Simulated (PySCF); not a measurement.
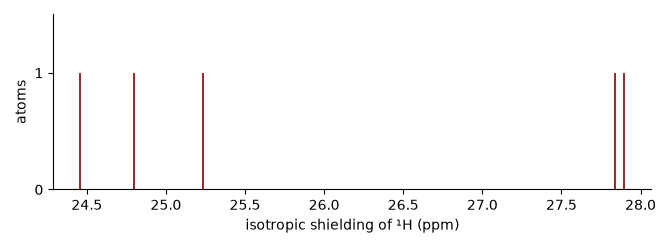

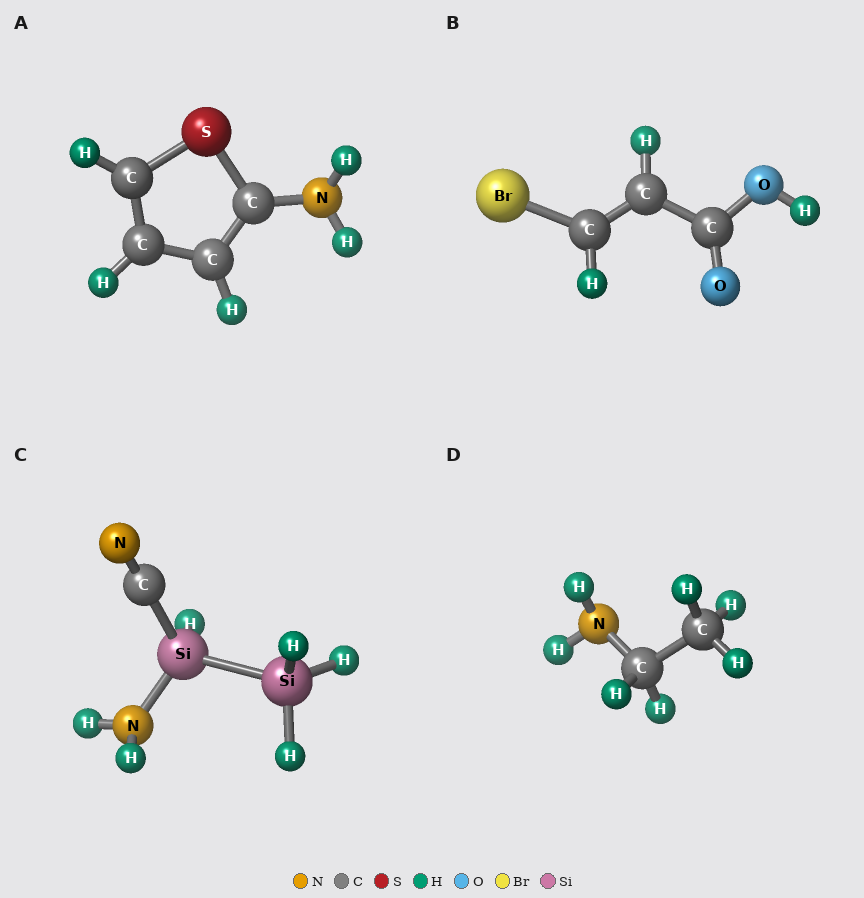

The sticks are computed shieldings of one of the molecules, for one fixed geometry (PBE0-D3(BJ)/def2-SVP) with near-equal lines merged to their mean. Low shielding means a high chemical shift. Method: GIAO LC-wPBE/pcSseg-2 NMR shielding, non-relativistic, gas phase (PySCF 2.14.0).

> Match the spectrum to a structure.

A, `Nc1cccs1`. Its 5 H atoms give lines at 24.46, 24.80, 25.23, 27.84, 27.90 ppm.

Cost: 4 timed runs behind this (LC-wPBE/pcSseg-2 NMR shielding; inputs of 9 to 11 atoms) took 22 to 63 s of wall time each, on one thread (processor not recorded).
